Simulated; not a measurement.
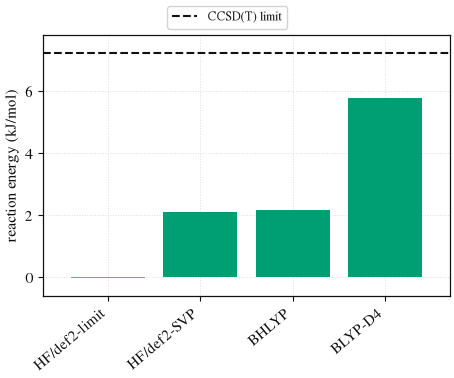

Electronic reaction energy of GaICl₂ ([Cl][Ga]([Cl])[I]) + HBr (Br) → GaBrCl₂ ([Cl][Ga]([Cl])[Br]) + HI (I) (SMILES in brackets) at several levels (functionals in def2-TZVPP unless a basis is named), isolated molecules at PBE0-D4 triple-zeta geometries, minima by their frequencies, no zero-point or thermal terms. The line is frozen-core CCSD(T) at the basis limit (MP2 extrapolated from triple and quadruple zeta, plus CCSD(T) less MP2 in a smaller set). No dispersion term is added to BHLYP. The distance of HF/def2-SVP to the limit includes basis error. Core potentials past Kr.

### What range do the values span, the line included?

From 0.0 kJ/mol (HF/def2-limit) to 7.2 kJ/mol (CCSD(T) limit).

### Give the values.

| level | kJ/mol | less CCSD(T) limit |
| --- | --- | --- |
| HF/def2-limit | 0.0 | −7.3 |
| HF/def2-SVP | 2.1 | −5.1 |
| BHLYP | 2.2 | −5.1 |
| BLYP-D4 | 5.8 | −1.5 |
| CCSD(T) limit | 7.2 | 0.0 |

Note: no scalar relativity up to krypton; outer-core shells are correlated without core-valence functions, which makes the correlated values less sure; spin-orbit coupling is left out, and with I it can shift these values.
